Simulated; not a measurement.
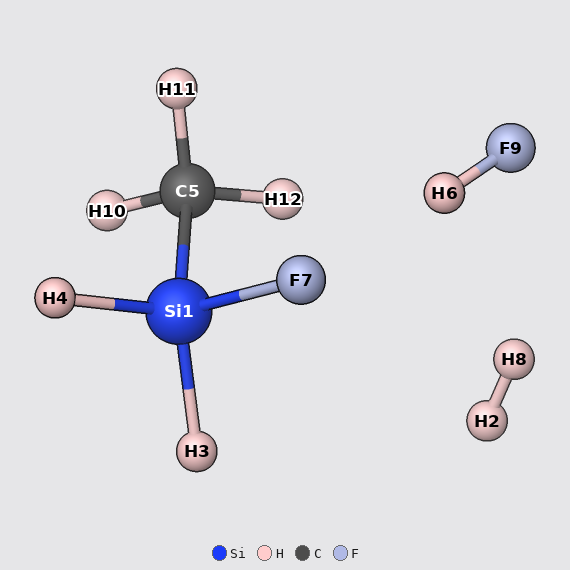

The geometry was computed by an optimisation with PBE0-D4/def2-TZVP.

Give the bond lengths.

```
  bond  length (Å)
Si1–H3       1.482
Si1–H4       1.482
Si1–C5       1.847
Si1–F7       1.628
 H2–H8       0.747
C5–H10       1.094
C5–H11       1.092
C5–H12       1.092
 H6–F9       0.931
```

The PBE0-D4/def2-TZVP run behind this (12 atoms in its input) took 51 s of wall time on 4 threads of Arm Neoverse V1. The host was shared, and the program was a development build.
